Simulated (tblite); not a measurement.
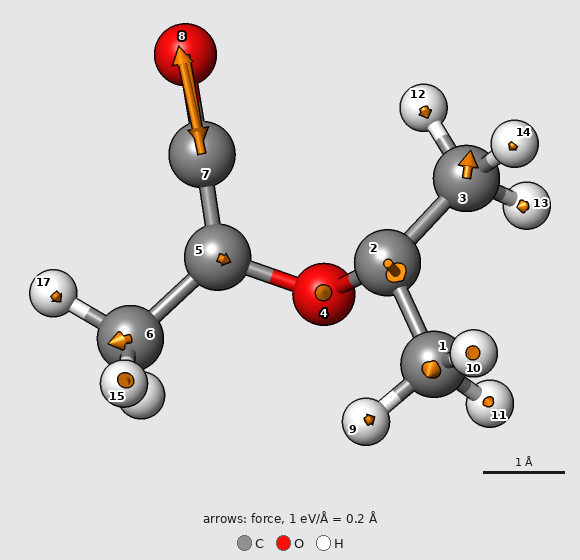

Starting geometry of C6H9O2 (multiplicity 2) with the computed forces as orange arrows. Style: ball-and-stick. Shown at a tilt.

All numbers below come from GFN2-xTB geometry optimisation, gas phase in tblite 0.8.0. 

**Is this structure relaxed? If not, where do the atoms go?**

It isn't relaxed: the largest force vector, on a C atom, is 6.94 eV/Å. The final displacements have little in common with the starting forces (cosine between the two patterns 0.13). An H atom moves most after the best rigid fit: 0.96 Å. By element the largest moves are H 0.96 Å, O 0.69 Å, C 0.52 Å. Some distances before and after: C–O 1.435 → 1.339 Å, C–O 1.252 → 1.186 Å, C–H 1.135 → 1.089 Å, C–C 1.476 → 1.512 Å. Among the angles between lasting bonds that change: C–C–O 178.4° → 164.9°, C–C–O 109.7° → 121.3°, O–C–C 117.9° → 128.8°. Among other motions, groups turn about C–O by about 55°. Over 112 geometry steps the energy falls by 102.7 kJ/mol. The run took 0.71 s on 1 thread of Arm Neoverse V1, with other jobs on the host.
